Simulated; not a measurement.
**CoSn2: a trial structure relaxed**

Aim: relax CoSn2 from this start, AlB2 type (P6/mmm, No. 191), and see where it ends.

Computed with an electronic-structure code (DFT PBE, scalar-relativistic, plane waves, PAW, unless a step's input says otherwise).

1 further run of the same task is left out (it didn't finish).

## 1. The system as given

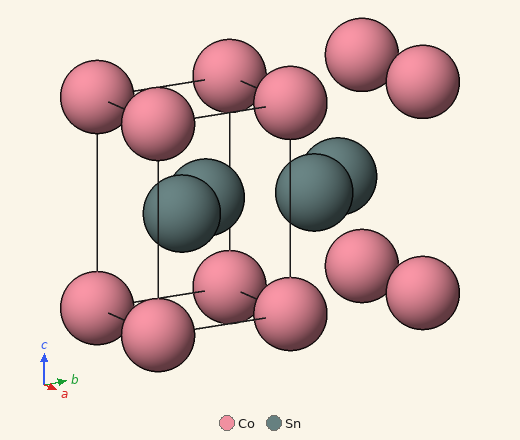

The starting structure, seen slightly off an axis (cobalt pink, tin teal). 1×2×1 cells are drawn. Atoms on the faces are drawn again on the opposite ones.

Structure file:

```cif
data_structure
_symmetry_space_group_name_H-M 'P 1'
_symmetry_Int_Tables_number 1
_cell_length_a 3.8551
_cell_length_b 3.8551
_cell_length_c 4.1625
_cell_angle_alpha 90.000
_cell_angle_beta 90.000
_cell_angle_gamma 120.000
_cell_volume 53.57
loop_
_atom_site_label
_atom_site_type_symbol
_atom_site_fract_x
_atom_site_fract_y
_atom_site_fract_z
_atom_site_occupancy
Co1 Co 0.00000 0.00000 0.00000 1
Sn1 Sn 0.33333 0.66667 0.50000 1
Sn2 Sn 0.66667 0.33333 0.50000 1
```

## 2. Quick check of gap, pressure and forces

Contents of input.yaml:

```yaml
crystal:
  lattice:
    - [3.8550921797, 0.0, 0.0]
    - [-1.9275460898, 3.3386077615, 0.0]
    - [0.0, 0.0, 4.1624749448]
  atoms:
    - { symbol: Co, position: [0.0, 0.0, 0.0], spin: 3.0 }
    - { symbol: Sn, position: [0.3333333333, 0.6666666667, 0.5] }
    - { symbol: Sn, position: [0.6666666667, 0.3333333333, 0.5] }
basis:
  ecutwfc: 420
kpoints:
  mp_grid: { grid: [6, 6, 4] }
hamiltonian:
  xc: pbe
scf:
  occupations: { method: gaussian, width: 0.1 }
  lower_state_search: "off"
output:
  forces: true
  stress: true
  eigenvalues: true
  populations: true
magnetization:
  spin_polarized: true
```

Run with:

```sh
$ dft run input.yaml --threads 1 --pin off --max-ram 2560MiB --backend cpu --events-out ev --progress --plain --runs-dir out
```

The log of the run, cut to the lines that bear on the results:

```text
[...]
SCF converged after 13 iterations
Magnetization: 1.0641 μB (23.0320 up, 21.9680 down)
Absolute magnetization: 1.2552 μB (∫|ρ↑−ρ↓|, with the PAW one-centre terms)
Spin contamination: 0.0471 ħ² per cell (⟨S²⟩ above its minimum at these occupations)
Per-site moments (μB) at R_I (Å): [(1.115302095454437, 1.2569722661696794), (0.005867844828448867, 0.918117134419502), (0.00586784482844884, 0.918117134419502)]
Free energy (F): -17165.278374 eV
[...]
E sigma→0 (E₀):  -17165.266210 eV
Entropy (-TS):   -0.024329 eV (-8.110 meV/atom)
Fermi energy:    15.974395 eV
[...]
--- Forces (eV/Å), atoms counted from 1 ---
  atom   1  Co    -0.00000000     0.00000000     0.00000000
  atom   2  Sn    -0.00000000     0.00000000     0.00000000
  atom   3  Sn     0.00000000    -0.00000000     0.00000000
[...]
--- Stress (GPa, compression-positive) ---
      103.948297      -0.000000       0.000000
       -0.000000     103.948297       0.000000
        0.000000       0.000000      -7.665989
  P = ⅓ Tr σ = 66.7435 GPa (667.435 kbar)
--- Band table (eV; the first three rows and the last of 42) ---
[...]
--- Löwdin populations: 3 sites ---
  site symbol       q [e]    m [muB]
     0     Co     16.6737     1.1151
     1     Sn     14.0167    -0.0137
     2     Sn     14.0167    -0.0137
  spilling = 0.006510 (of n_electrons = 45.000000)
```

Run time: 3.4 s. Hardware: 1 thread of Intel Xeon 6975P-C (Granite Rapids), shared host; peak memory 0.41 GiB.

Site by site:

```csv
atom,moment in the atom's sphere (μB),Löwdin electrons
Co1,1.12,16.67
Sn2,0.01,14.02
Sn3,0.01,14.02
```

The Löwdin counts miss 0.29 of the 45 electrons, which the atomic orbitals do not span, so they are no charges.

The probe gives pressure 66.7 GPa, largest force 0.00 eV/Å, gap on this mesh none (metal). Stress or forces are large, so a loose relaxation on a coarse mesh comes first.

(Continued in part 2 of 4.)
